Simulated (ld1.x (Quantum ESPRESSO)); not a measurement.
# Hf: generating and testing an ultrasoft potential

Task: generate the file, and judge it by its errors in other configurations, its logarithmic derivatives, its ghosts and its cutoff.

Program: ld1.x (Quantum ESPRESSO) 7.5. Reference atom: PBEsol, scalar-relativistic, spherical and spin-unpolarised. All values are calculated.

### 1 The atom and the settings

Typed settings, in words:

```
element                 : hafnium (Hf, Z = 72)
type                    : ultrasoft
frozen core             : [Xe] 4f14
valence charge          : 4
reference configuration : 5d1 6s0 6p0 (charge +3)
partial waves           : 6s (bound, empty): rcut 2.15, rcutus 2.45 bohr; 6s channel at 1.1 Ry: rcut 2.15, rcutus 2.45 bohr; 6p (bound, empty): rcut 2.65, rcutus 3.60 bohr; 6p channel at -1 Ry: rcut 2.65, rcutus 3.60 bohr; 5d (bound): rcut 2.35, rcutus 2.65 bohr; 5d channel at -0.55 Ry: rcut 2.35, rcutus 2.65 bohr
local potential         : all-electron potential smoothed inside 3.30 bohr (lloc = -1)
core correction         : Bessel-smoothed model core inside 2.10 bohr
augmentation charge     : PSQ, inside the norm-conserving radii
```

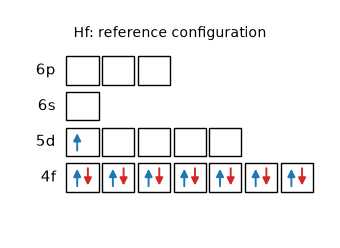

The outer shells as boxes. The arrows follow Hund's rule for the drawing; the calculation itself is spin-unpolarised.

An earlier all-electron run gives the scale for the radii.

All-electron outer shells of the reference configuration (PBEsol, scalar-relativistic, ld1.x):

```tsv
shell	level (eV)	outermost node (bohr)	outermost maximum (bohr)
4f	-44.19	–	0.45
5d	-27.10	0.66	1.57
6s	-25.76	1.34	2.52
6p	-19.07	1.58	3.08
5f	-9.38	1.00	4.05
```

### 2 The generation run

The input, Hf.in:

```
 &input
   title='Hf', zed=72., rel=1, dft='PBESOL', iswitch=3,
   config='[Xe] 4f14 5d1 6s0 6p0',
   nld=3, rlderiv=3.90, eminld=-4.0, emaxld=5.0, deld=0.02
 /
 &inputp
   pseudotype=3, tm=.true., lloc=-1, rcloc=3.30,
   nlcc=.true., new_core_ps=.true., rcore=2.10,
   which_augfun='PSQ', rmatch_augfun_nc=.true.,
   file_pseudopw='Hf.UPF', file_wfcaegen='ae.wfc', file_wfcncgen='nc.wfc', file_beta='beta', file_chi='chi', file_wfcusgen='us.wfc'
 /
6
6S  1  0   0.00   0.00  2.15  2.45  0.0
6S  1  0   0.00   1.10  2.15  2.45  0.0
6P  2  1   0.00   0.00  2.65  3.60  0.0
6P  2  1   0.00  -1.00  2.65  3.60  0.0
5D  3  2   1.00   0.00  2.35  2.65  0.0
5D  3  2   0.00  -0.55  2.35  2.65  0.0
 &test
   configts(1)='5d1 6s0 6p0'
 /
```

Launch:

```bash
$ ld1.x < Hf.in > Hf.out
```

The output, Hf.out (without the banner and most projector matrices):

```text
     Program LD1 v.7.5
     --------------------------- All-electron run ----------------------------

     Hf
     scalar relativistic calculation

     atomic number is 72.00
     dft =PBESOL   lsd =0 sic =0 latt =0  beta=0.20 tr2=1.0E-14
     Exchange-correlation= PBESOL
                           (   1   4  10   8   0   0   0)
     mesh =1271 r(mesh) =  99.31870 a.u. xmin = -7.00 dx = 0.01250
     1 Ry =  13.60569312 eV, c = 137.03599908

     n l     nl                  e(Ry)          e(Ha)          e(eV)
     1 0     1S 1( 2.00)     -4798.8154     -2399.4077    -65291.2093
     2 0     2S 1( 2.00)      -822.3794      -411.1897    -11189.0420
     2 1     2P 1( 6.00)      -722.3929      -361.1965     -9828.6561
     3 0     3S 1( 2.00)      -188.9131       -94.4565     -2570.2935
     3 1     3P 1( 6.00)      -159.0486       -79.5243     -2163.9664
     4 0     4S 1( 2.00)       -39.6413       -19.8207      -539.3475
     4 1     4P 1( 6.00)       -29.8444       -14.9222      -406.0538
     3 2     3D 1(10.00)      -123.7002       -61.8501     -1683.0271
     5 0     5S 1( 2.00)        -6.9322        -3.4661       -94.3179
     5 1     5P 1( 6.00)        -4.5976        -2.2988       -62.5531
     4 2     4D 1(10.00)       -17.1896        -8.5948      -233.8768
     4 3     4F 1(14.00)        -3.2480        -1.6240       -44.1917
     5 2     5D 1( 1.00)        -1.9917        -0.9958       -27.0982
     6 0     6S 1( 0.00)        -1.8930        -0.9465       -25.7559
     6 1     6P 1( 0.00)        -1.4013        -0.7006       -19.0656

     final scf error:  4.8E-15 reached in  30 iterations

     Etot =  -30144.097638 Ry,  -15072.048819 Ha, -410131.341934 eV

     Ekin =   33030.726882 Ry,   16515.363441 Ha,  449405.933591 eV
     Encl =  -74240.868657 Ry,  -37120.434329 Ha,-1010098.476137 eV
     Eh   =   11670.688487 Ry,    5835.344244 Ha,  158787.806095 eV
     Exc  =    -604.644351 Ry,    -302.322175 Ha,   -8226.605483 eV

     normalization and overlap integrals

     s(1S/1S) =  1.000000  <r> =   0.0190  <r2> =    0.0005  r(max) =   0.0120
     s(2S/2S) =  1.000000  <r> =   0.0804  <r2> =    0.0076  r(max) =   0.0679
     s(2P/2P) =  1.000000  <r> =   0.0717  <r2> =    0.0063  r(max) =   0.0556
     s(3S/3S) =  1.000000  <r> =   0.2087  <r2> =    0.0498  r(max) =   0.1917
     s(3P/3P) =  1.000000  <r> =   0.2086  <r2> =    0.0504  r(max) =   0.1893
     s(4S/4S) =  1.000000  <r> =   0.4683  <r2> =    0.2477  r(max) =   0.4375
     s(4P/4P) =  1.000000  <r> =   0.4978  <r2> =    0.2820  r(max) =   0.4599
     s(3D/3D) =  1.000000  <r> =   0.1890  <r2> =    0.0419  r(max) =   0.1550
     s(5S/5S) =  1.000000  <r> =   1.1301  <r2> =    1.4352  r(max) =   1.0109
     s(5P/5P) =  1.000000  <r> =   1.3221  <r2> =    1.9786  r(max) =   1.1599
     s(4D/4D) =  1.000000  <r> =   0.5354  <r2> =    0.3326  r(max) =   0.4716
     s(4F/4F) =  1.000000  <r> =   0.6733  <r2> =    0.5835  r(max) =   0.4542
     s(5D/5D) =  1.000000  <r> =   1.9286  <r2> =    4.3071  r(max) =   1.5657
     s(6S/6S) =  1.000000  <r> =   2.7748  <r2> =    8.5879  r(max) =   2.5177
     s(6P/6P) =  1.000000  <r> =   3.3575  <r2> =   12.5797  r(max) =   3.0751

     ------------------------ End of All-electron run ------------------------

     --------------------- Generating US pseudopotential ---------------------

      Generating local potential from pseudized AE potential:
      Matching radius rcloc =   3.3000

      Local pseudo, rcloc= 3.315 Estimated cut-off energy=     5.64 Ry

      Computing core charge for nlcc:

       r > 2.11 : true rho core
      Core charge pseudized with two Bessel functions
      Integrated core pseudo-charge :   9.92
      Wfc-us  6S rcutus= 2.456  Estimated cut-off energy=     7.25 Ry
      Wfc-us  6S rcutus= 2.456  Estimated cut-off energy=    12.17 Ry
      Wfc-us  6P rcutus= 3.573  Estimated cut-off energy=     6.15 Ry
      Wfc-us  6P rcutus= 3.573  Estimated cut-off energy=     7.10 Ry
      Wfc-us  5D rcutus= 2.647  Estimated cut-off energy=    16.90 Ry
      Wfc-us  5D rcutus= 2.647  Estimated cut-off energy=    29.65 Ry

     Q pseudized with Bessel functions
     Expected ecutrho=      77.1628 due to l1=  2   l2=  2

     ------------------- End of pseudopotential generation -------------------

     [... the all-electron block is printed once more ...]


     Computing logarithmic derivative in   3.92397
     Computing logarithmic derivative in   3.92397
     Computing the partial wave expansion
     R is outside the sphere for l=    0 j= 0.00
     R is outside the sphere for l=    0 j= 0.00
     R is outside the sphere for l=    1 j= 0.00
     R is outside the sphere for l=    1 j= 0.00
     R is outside the sphere for l=    2 j= 0.00
     R is outside the sphere for l=    2 j= 0.00

     ---------------------- Testing the pseudopotential ----------------------

     Hf
     scalar relativistic calculation

     atomic number is 72.00   valence charge is  4.00
     dft =PBESOL   lsd =0 sic =0 latt =0  beta=0.20 tr2=1.0E-14
     mesh =1271 r(mesh) =  99.31870 xmin = -7.00 dx = 0.01250

     n l     nl             e AE (Ry)        e PS (Ry)    De AE-PS (Ry)
     3 2     5D   1( 1.00)       -1.99168       -1.99168        0.00000
     1 0     6S   1( 0.00)       -1.89303       -1.89303        0.00000
     2 1     6P   1( 0.00)       -1.40130       -1.40130        0.00000

     eps = 6.6E-17  iter =  3

     Etot =  -30144.097638 Ry,  -15072.048819 Ha, -410131.341934 eV
     Etotps =   -14.653835 Ry,      -7.326917 Ha,    -199.375580 eV

     Ekin =       2.073162 Ry,       1.036581 Ha,      28.206807 eV
     Encl =       3.931805 Ry,       1.965903 Ha,      53.494939 eV
     Ehrt =       0.478544 Ry,       0.239272 Ha,       6.510925 eV
     Ecxc =     -13.248565 Ry,      -6.624283 Ha,    -180.255912 eV
     (Ecc =     -12.205745 Ry,      -6.102873 Ha,    -166.067627 eV)
     Epseu=      -7.888781 Ry,      -3.944391 Ha,    -107.332338 eV

     ---------------------- End of pseudopotential test ----------------------
```

Run time: 1.1 s. Hardware: 1 thread of Neoverse-V1, shared host. (Generation and the later configuration tests together.)

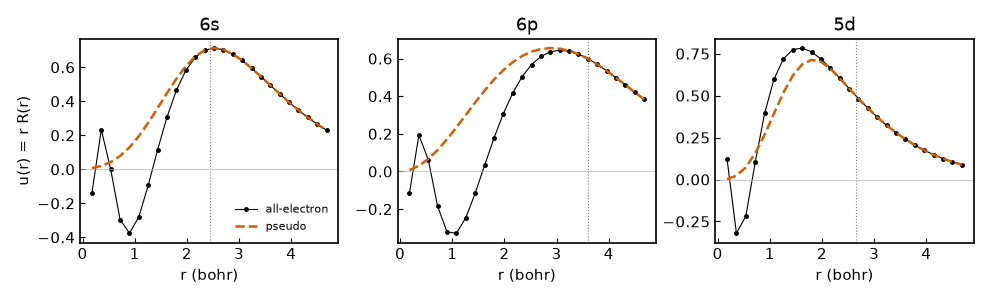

All-electron and pseudo partial waves (6s, 6p, 5d), with the matching radii dotted. The curves join 26 sampled radii, too few to resolve the innermost nodes.

### 3 Testing the new file in other configurations

The input, Hf.test.in:

```
 &input
   title='Hf', zed=72., rel=1, dft='PBESOL', iswitch=2,
   config='[Xe] 4f14 5d1 6s0 6p0'
 /
 &test
   file_pseudo='Hf.UPF', nconf=8,
   configts(1)='5d1 6s0 6p0',
   configts(2)='5d2 6s2 6p0',
   configts(3)='5d2 6s1 6p0',
   configts(4)='5d2 6s0 6p0',
   configts(5)='5d2 6s1.5 6p0',
   configts(6)='5d2 6s0 6p2',
   configts(7)='5d3 6s0 6p0',
   configts(8)='5d2 6s1 6p1'
 /
```

Launch:

```bash
$ ld1.x < Hf.test.in > Hf.test.out
```

Hf.test.out, the pseudopotential blocks:

```text
     ---------------------- Testing the pseudopotential ----------------------

     Hf
     scalar relativistic calculation

     atomic number is 72.00   valence charge is  4.00
     dft =PBESOL   lsd =0 sic =0 latt =0  beta=0.20 tr2=1.0E-14
     mesh =1271 r(mesh) =  99.31870 xmin = -7.00 dx = 0.01250

     n l     nl             e AE (Ry)        e PS (Ry)    De AE-PS (Ry)
     3 2     5D   1( 1.00)       -1.99168       -1.99168        0.00000
     1 0     6S   1( 0.00)       -1.89303       -1.89303        0.00000
     2 1     6P   1( 0.00)       -1.40130       -1.40130        0.00000

     eps = 2.5E-17  iter =  3

     Etot =  -30144.097638 Ry,  -15072.048819 Ha, -410131.341933 eV
     Etotps =   -14.653835 Ry,      -7.326917 Ha,    -199.375580 eV

     Ekin =       2.073162 Ry,       1.036581 Ha,      28.206807 eV
     Encl =       3.931805 Ry,       1.965903 Ha,      53.494939 eV
     Ehrt =       0.478544 Ry,       0.239272 Ha,       6.510925 eV
     Ecxc =     -13.248565 Ry,      -6.624283 Ha,    -180.255912 eV
     (Ecc =     -12.205745 Ry,      -6.102873 Ha,    -166.067627 eV)
     Epseu=      -7.888781 Ry,      -3.944391 Ha,    -107.332338 eV

     ---------------------- End of pseudopotential test ----------------------
```

7 tests gave no usable energy difference (5d2 6s2 6p0; 5d2 6s1 6p0; 5d2 6s0 6p0; 5d2 6s1.5 6p0; others); the test run stopped with "negative rho".

### 4 Does it scatter like the atom?

Taken from the files of the generation run. The phase is arctan(r·u′/u) with u = r·R, unwrapped, with energies in Ry. A pole is an energy at which the radial function vanishes at the test radius. The pseudo phase is shifted by a multiple of π to meet the all-electron one at the reference energy. Levels narrower than the energy grid can be missing from the poles. Left out: p, where the overlap operator is not positive , so their phases aren't trusted. The last column is the largest difference on the grid between −1 and +1 Ry.

```tsv
channel	radius (bohr)	reference (Ry)	poles AE	poles PS	window around the reference with phases within 0.05 rad (Ry)	largest difference near zero (rad)
s	3.92	-1.89	-1.56, 2.09	-1.56, 2.09	below 4.4	0.000
d	3.92	-1.99	-1.93, 0.76, 4.98	-1.93, 0.77	below 2.1	0.003
```

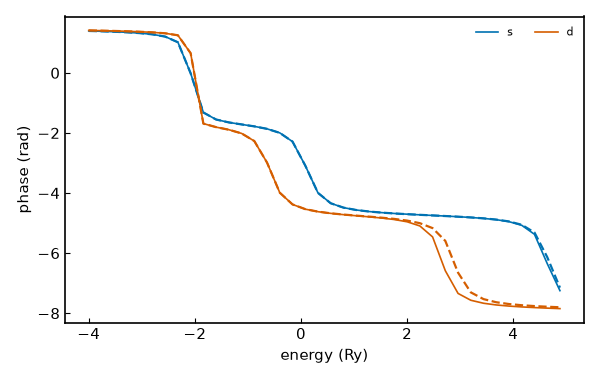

Phases by channel: all-electron solid, pseudo dashed.

### 5 Cutoff and ghost test in a Bessel basis

This step uses the generator's waves and projectors in a separate script. Basis: spherical Bessel functions vanishing at 20 bohr, q² up to the cutoff; potential fixed at the reference.

No cutoffs are read. The overlap operator is not positive in p (lowest eigenvalue -184.083), so the test is not defined there. The ghost test is not conclusive.

### 6 What came out

| quantity | value |
| --- | --- |
| cutoffs | not determined |
| bound ghosts | not determined |
| configuration tests | no usable energy difference |
| largest phase difference near zero energy, channels read | 0.003 rad |
| lowest eigenvalue of the overlap (Bessel basis) | -184.083 (p) |
| density cutoff estimated by the generator | 77 Ry |

In words: The overlap operator is not positive definite in p, so a plane-wave run would break down once the basis is large enough. The test run broke off, so later configurations gave nothing; no test gave an energy difference. No cutoffs are read. Ghosts could not be judged. Near zero energy the phases of the channels with partial waves that could be evaluated agree within 0.003 rad. These are tests on the free atom; a crystal test is still owed.
